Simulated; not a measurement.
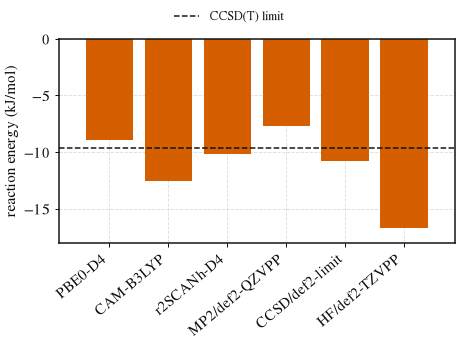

Electronic reaction energy of SbH₃Te ([SbH2][TeH]) + HI (I) → SbH₂I ([SbH2][I]) + H₂Te ([TeH2]) (SMILES in brackets) at several levels (functionals in def2-TZVPP unless a basis is named), isolated molecules at PBE0-D4 triple-zeta geometries, minima by their frequencies, no zero-point or thermal terms. The line is frozen-core CCSD(T) at the basis limit (MP2 extrapolated from triple and quadruple zeta, plus CCSD(T) less MP2 in a smaller set). No dispersion term is added to CAM-B3LYP. The distance of MP2/def2-QZVPP to the limit includes basis error. Core potentials past Kr.

> What range do the values span, the line included?

From −16.7 kJ/mol (HF/def2-TZVPP) to −7.7 kJ/mol (MP2/def2-QZVPP).

> Give the values.

```tsv
level	kJ/mol	less CCSD(T) limit
PBE0-D4	−9.0	0.7
CAM-B3LYP	−12.5	−2.9
r2SCANh-D4	−10.2	−0.5
MP2/def2-QZVPP	−7.7	1.9
CCSD/def2-limit	−10.8	−1.2
HF/def2-TZVPP	−16.7	−7.1
CCSD(T) limit	−9.6	0.0
```

Caveats: outer-core shells are correlated without core-valence functions, which makes the correlated values less sure; spin-orbit coupling is left out, and with Sb, Te and I it can shift these values.
